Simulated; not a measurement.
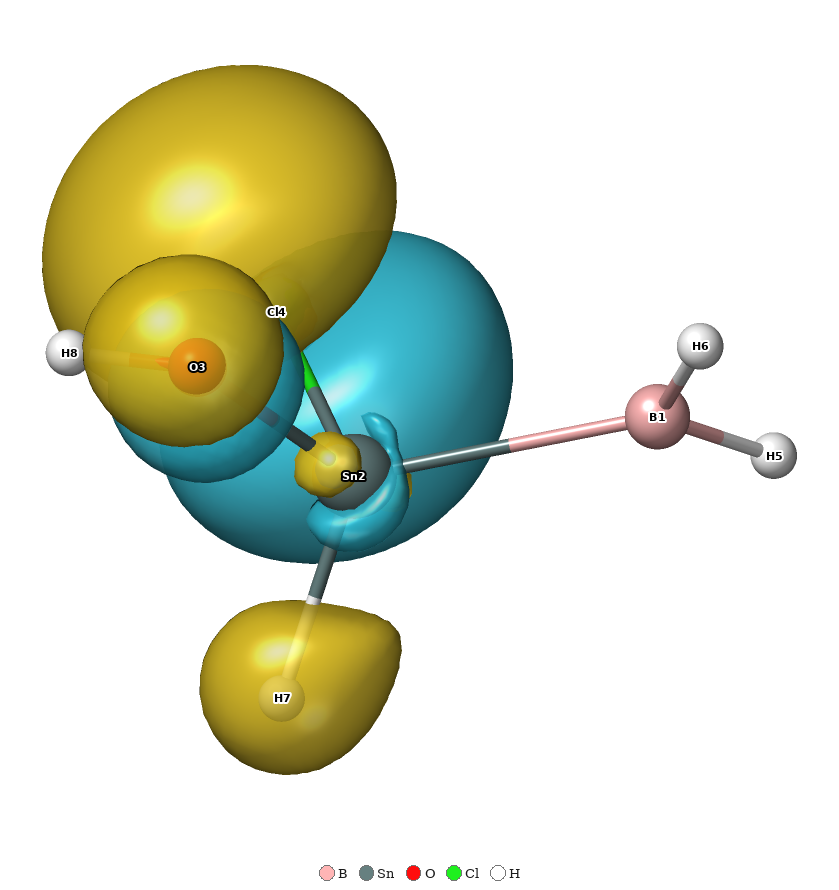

Figure 1: BClH4OSn (SMILES [BH2][SnH]([OH])[Cl]). The HOMO−1 at ±0.08 Å⁻³ᐟ² (yellow and cyan are the two phases), seen from one side.

Core potentials replace the inner electrons of Sn.

Computed with RHF/def2-SVP.

The calculation's input:

```
crystal:
  periodic: [false, false, false]
  atoms:
    - { symbol: B, position_ang: [-0.6565, 1.5057, -0.1352] }
    - { symbol: Sn, position_ang: [0.3553, -0.3967, -0.196] }
    - { symbol: O, position_ang: [0.1297, -1.2946, 1.5435] }
    - { symbol: Cl, position_ang: [-0.491, -1.7395, -1.8873] }
    - { symbol: H, position_ang: [-0.7077, 2.2371, -1.1205] }
    - { symbol: H, position_ang: [-1.2697, 1.906, 0.8318] }
    - { symbol: H, position_ang: [2.0835, -0.1212, -0.5217] }
    - { symbol: H, position_ang: [0.6486, -2.154, 1.4297] }
basis:
  gaussian: { orbitals: def2-SVP }
hamiltonian:
  xc: hf
relax:
  f_tol: 0.015
  max_steps: 40
output:
  orbitals: {}
```

Command:

```sh
dft run input.yaml --threads 1 --pin off --max-ram 2048MiB --backend cpu --events-out ev --progress --plain --runs-dir out
```

The fields are those of the relaxed geometry.

### Describe this orbital and give its energy.

Its weight (Hirshfeld) is mainly on Cl4 (about 80 %), Sn2 (about 5 %) and O3 (about 5 %); largely a lone pair of Cl4. Its energy is −11.87 eV.

Run time: the run behind this (8 atoms in its input) took 22 s of wall time on one thread of Arm Neoverse V1. The host was shared with other jobs. The program was a development build.
